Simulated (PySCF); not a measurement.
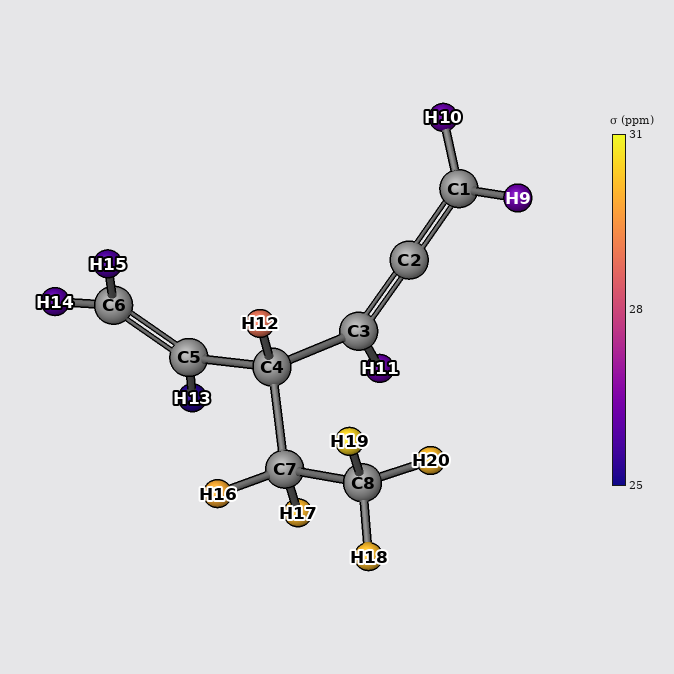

Atoms are coloured by their isotropic NMR shieldings (H only, the others grey). Computed geometry: PBE0-D3(BJ)/def2-SVP optimisation. No frequency run is at hand to confirm it as a minimum. Level of theory: GIAO PBE0/pcSseg-1 NMR shielding, non-relativistic, IEF-PCM chloroform (PySCF 2.14.0).

Question: Which H atom is the most shielded (lowest chemical shift)?

Answer: H19 (30.51 ppm).

Question: Which H atom is the least shielded (highest chemical shift)?

Answer: H13 (25.26 ppm).

Question: How wide is the range of H shifts?

Answer: 5.25 ppm.

List the isotropic NMR shieldings of the H atoms.

| atom | σ (ppm) |
| --- | --- |
| H9 | 26.21 |
| H10 | 26.18 |
| H11 | 26.19 |
| H12 | 28.90 |
| H13 | 25.26 |
| H14 | 25.95 |
| H15 | 25.82 |
| H16 | 29.89 |
| H17 | 30.06 |
| H18 | 30.15 |
| H19 | 30.51 |
| H20 | 30.12 |

The PBE0/pcSseg-1 NMR shielding run behind this (20 atoms in its input) needed 37 s of wall time on one thread of Intel Xeon at 2.8 GHz, with a peak memory of 1 GiB. The host was shared with other jobs.
